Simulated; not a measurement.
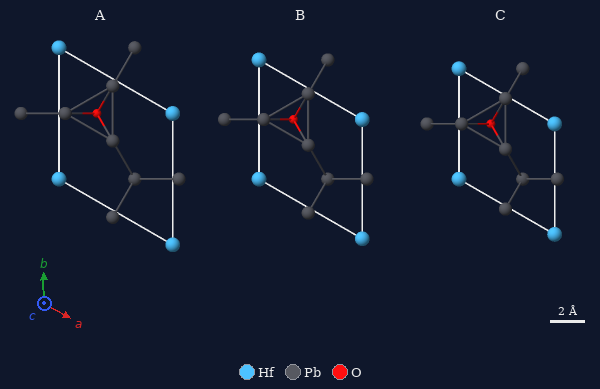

3 geometries from one relaxation of crystalline HfPb$_{4}$O (a generated structure, set up in P-6m2), in shuffled order. A ball-and-stick model of the cell of the calculation, seen along the c axis.

All numbers below come from an electronic-structure code, DFT PBE, scalar-relativistic, plane waves, PAW. Settings: plane-wave cutoff 420 eV; k-point mesh 6 × 6 × 8; occupations gaussian; smearing width 0.1 eV; no spin polarisation; cell and atoms relaxed; force threshold 0.01 eV/Å; at most 80 steps.

Q: Put them in the order of the run, from the start to the converged end.

A: C, B, A. They are steps 0, 3, 13, at +122 meV per atom, +70.7 meV per atom relative to the last. The energy falls by 122 meV per atom in 9 accepted moves (13 points after the start). The largest force component goes from 0.15 to 0.00033 eV/Å. The pressure goes from 0.62 to 0.03 GPa. The line search rejected the trial steps at points 6, 10 of the run, counted from 0. The SCF was repeated twice at an unchanged geometry on a basis and grid sized afresh for the cell, which shifted the energy by 19.3 meV per atom at most. The largest moves relative to the cell, 0.18 Å, are those of Pb atoms. Hf and O stay in place. The volume changes by +8.7 %, with a = b 6.547 → 7.785 Å (+18.9 %), c 4.472 → 3.440 Å (−23.1 %). Near-neighbour distances that change, for instance: Hf–Hf 4.472 → 3.440 Å, O–Pb 2.828 → 2.548 Å, Pb–Pb 2.999 → 3.257 Å, Pb–Pb 3.032 → 3.129 Å. Among the angles between lasting bonds that change: Pb–Pb–Pb 95.0° → 66.7°, Pb–Pb–Pb 71.6° → 92.7°, Pb–Pb–Pb 125.8° → 136.3°. The space group stays P-6m2 (No. 187).

The PBE cell relaxation behind this (6 atoms in its input) took 10 min on one thread of Intel Xeon at 2.7 GHz, with a peak memory of 0.6 GiB. Command: `dft run input.yaml --threads 1 --pin off --max-ram 2560MiB --backend cpu --events-out ev --progress --plain --runs-dir out`. The host was shared, and the program was a development build.
